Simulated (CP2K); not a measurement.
**AM1 run of BGeH3Cl2 (SMILES Cl[B](Cl)[GeH3])**

Aim: the vertical singlet–triplet gap of BGeH3Cl2 at AM1, from 2 runs. 

The results are computed with CP2K 2026.2.

3 further runs of the same task are left out: 3 set aside as unsound or not needed.

## 1. The structure to begin with

BGeH3Cl2 has 7 atoms, charge 0, and is taken as a singlet. As SMILES, `Cl[B](Cl)[GeH3]`. The coordinates come from a PBE0-D4/def2-TZVP relaxation.

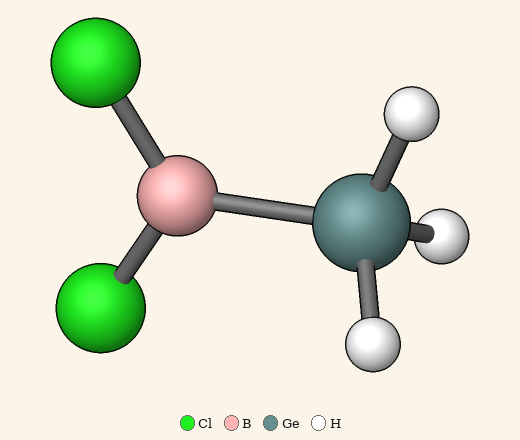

Viewed from a chosen angle; chlorine green, boron pink, germanium teal, hydrogen white.

## 2. The energy at AM1

Input file molecule.inp:

```
&GLOBAL
    PROJECT_NAME molecule
    RUN_TYPE ENERGY
    PRINT_LEVEL MEDIUM
&END GLOBAL

&FORCE_EVAL
    METHOD QS
    &DFT
        CHARGE 0
        MULTIPLICITY 1
        &QS
            METHOD AM1
            EPS_DEFAULT 1.0E-10
            &SE
                &COULOMB
                    CUTOFF [angstrom] 50
                    RC_RANGE [angstrom] 0
                &END COULOMB
                &EXCHANGE
                    CUTOFF [angstrom] 50
                    RC_RANGE [angstrom] 0
                &END EXCHANGE
            &END SE
        &END QS
        &POISSON
            PERIODIC NONE
            POISSON_SOLVER ANALYTIC
        &END POISSON
        &SCF
            SCF_GUESS ATOMIC
            EPS_SCF 1.0E-07
            MAX_SCF 40
            &OT ON
                MINIMIZER DIIS
                PRECONDITIONER FULL_ALL
            &END OT
            &OUTER_SCF
                EPS_SCF 1.0E-07
                MAX_SCF 8
            &END OUTER_SCF
        &END SCF
        &PRINT
            &MOMENTS
                PERIODIC F
                REFERENCE COM
                MAX_MOMENT 1
            &END MOMENTS
            &MO_CUBES
                NLUMO 5
                NHOMO -1
                WRITE_CUBE F
            &END MO_CUBES
            &HIRSHFELD OFF
            &END HIRSHFELD
        &END PRINT
    &END DFT
    &SUBSYS
        &CELL
            ABC [angstrom] 13 13.9 13.1
            PERIODIC NONE
        &END CELL
        &COORD
            Cl     8.007800     5.777450     8.088500
            B      6.464700     6.183750     7.391300
            Cl     5.175900     5.013850     7.484500
            Ge     6.135200     8.004150     6.467600
            H      5.702100     7.766250     5.011500
            H      4.992200     8.739950     7.186500
            H      7.391600     8.886150     6.483100
        &END COORD
    &END SUBSYS
&END FORCE_EVAL
```

Launch:

```bash
$ OMP_NUM_THREADS=1 cp2k.psmp -i molecule.inp > molecule.out 2>&1
```

Standard output, shortened:

```text
CP2K| version string:                                       CP2K version 2026.2
[...]
 GLOBAL| Method name                                                        CP2K
[...]
 GLOBAL| Run type                                                         ENERGY
[...]
                             - Atoms:                                          7
[...]
                             - Spherical basis functions:                     19
[...]
 Number of electrons:                                                         24
[...]
     1 OT DIIS     0.15E+00    0.0     0.36031318       -31.6368285064 -3.16E+01
[...]
     5 OT DIIS     0.15E+00    0.0     0.00000006       -34.6025248665 -6.46E-12
  *** SCF run converged in     5 steps ***
  Core-core repulsion energy [eV]:                           1115.56140824009640
  Core Hamiltonian energy [eV]:                             -1509.19755751717094
  Two-electron integral energy [eV]:                        -1095.89287454447867
  Electronic energy [eV]:                                   -2057.14399478941050
  Total energy [eV]:                                         -941.58258654931387
  Atomic reference energy [eV]:                               940.06980420579919
  Heat of formation [kcal/mol]:                               -34.88559235585000
[...]
 SE_DIPOLE| Moment [Debye]          0.29179134      -1.71350931       0.86351997
 SE_DIPOLE| Derivative [a.u.]       0.00000000       0.00000000       0.00000000
 *** WARNING in qs_scf_post_se.F:140 :: Printing of MO cube files not ***
 *** implemented for Semi-Empirical method.                           ***
 ENERGY| Total FORCE_EVAL ( QS ) energy [hartree]            -34.602524866534836
[...]
```

Run time: 0.6 s. Hardware: 1 thread of Arm Neoverse V1, shared host.

## 3. The triplet, same level

Input file qs.inp:

```
&GLOBAL
  PROJECT qs
  RUN_TYPE ENERGY
  PRINT_LEVEL MEDIUM
&END GLOBAL

&FORCE_EVAL
  METHOD Quickstep
  &DFT
    MULTIPLICITY 3
    SPIN_POLARIZED T
    &QS
      METHOD AM1
      EPS_DEFAULT 1.0E-10
      &SE
        &COULOMB
          CUTOFF [angstrom] 50
          RC_RANGE [angstrom] 0
        &END COULOMB
        &EXCHANGE
          CUTOFF [angstrom] 50
          RC_RANGE [angstrom] 0
        &END EXCHANGE
      &END SE
    &END QS
    &POISSON
      PERIODIC NONE
      POISSON_SOLVER ANALYTIC
    &END POISSON
    &SCF
      SCF_GUESS ATOMIC
      EPS_SCF 1.0E-07
      MAX_SCF 40
      &OT
        MINIMIZER DIIS
        PRECONDITIONER FULL_ALL
      &END OT
      &OUTER_SCF
        EPS_SCF 1.0E-07
        MAX_SCF 8
      &END OUTER_SCF
    &END SCF
    &PRINT
      &MOMENTS
        PERIODIC F
        REFERENCE COM
        MAX_MOMENT 1
      &END MOMENTS
      &MO_CUBES
        NLUMO 5
        NHOMO -1
        WRITE_CUBE F
      &END MO_CUBES
      &HIRSHFELD OFF
      &END HIRSHFELD
    &END PRINT
  &END DFT
  &SUBSYS
    &CELL
      ABC 13 13.9 13.1
      PERIODIC NONE
    &END CELL
    &COORD
      Cl     8.007800     5.777450     8.088500
      B      6.464700     6.183750     7.391300
      Cl     5.175900     5.013850     7.484500
      Ge     6.135200     8.004150     6.467600
      H      5.702100     7.766250     5.011500
      H      4.992200     8.739950     7.186500
      H      7.391600     8.886150     6.483100
    &END COORD
  &END SUBSYS
&END FORCE_EVAL
```

Launch:

```bash
$ OMP_NUM_THREADS=1 cp2k.psmp -i qs.inp -o qs.out
```

Standard output, shortened:

```text
CP2K| version string:                                       CP2K version 2026.2
[...]
 GLOBAL| Method name                                                        CP2K
[...]
 GLOBAL| Run type                                                         ENERGY
[...]
                             - Atoms:                                          7
[...]
                             - Spherical basis functions:                     19
[...]
 Number of electrons:                                                         13
[...]
     1 OT DIIS     0.15E+00    0.0     0.17657858       -31.6487653909 -3.16E+01
[...]
     9 OT DIIS     0.15E+00    0.0     0.00000006       -34.5136389069 -6.60E-12
  *** SCF run converged in     9 steps ***
  Core-core repulsion energy [eV]:                           1115.56140824009640
  Core Hamiltonian energy [eV]:                             -1504.76943822695694
  Two-electron integral energy [eV]:                        -1099.91169319097116
  Electronic energy [eV]:                                   -2054.72528482244252
  Total energy [eV]:                                         -939.16387658234623
  Atomic reference energy [eV]:                               940.06980420579919
  Heat of formation [kcal/mol]:                                20.89118894808219
[...]
 SE_DIPOLE| Moment [Debye]          0.12939955      -0.62622532       0.32262258
 SE_DIPOLE| Derivative [a.u.]       0.00000000       0.00000000       0.00000000
 *** WARNING in qs_scf_post_se.F:140 :: Printing of MO cube files not ***
 *** implemented for Semi-Empirical method.                           ***
 ENERGY| Total FORCE_EVAL ( QS ) energy [hartree]            -34.513638906904198
[...]
```

It took 0.99 s on 1 thread of Arm Neoverse V1, shared host.

## 4. Results

At AM1:

| quantity | value |
| --- | --- |
| singlet: total energy | -34.60252 Eh |
| singlet: dipole moment | 1.94 D |
| singlet: heat of formation | -34.9 kcal/mol |
| triplet: total energy | -34.51364 Eh |
| triplet: dipole moment | 0.72 D |
| triplet: heat of formation | 20.9 kcal/mol |
| vertical energy of the triplet above the singlet | 2.419 eV |

What this shows: At this shape the triplet lies 2.42 eV (233 kJ/mol) above the singlet.
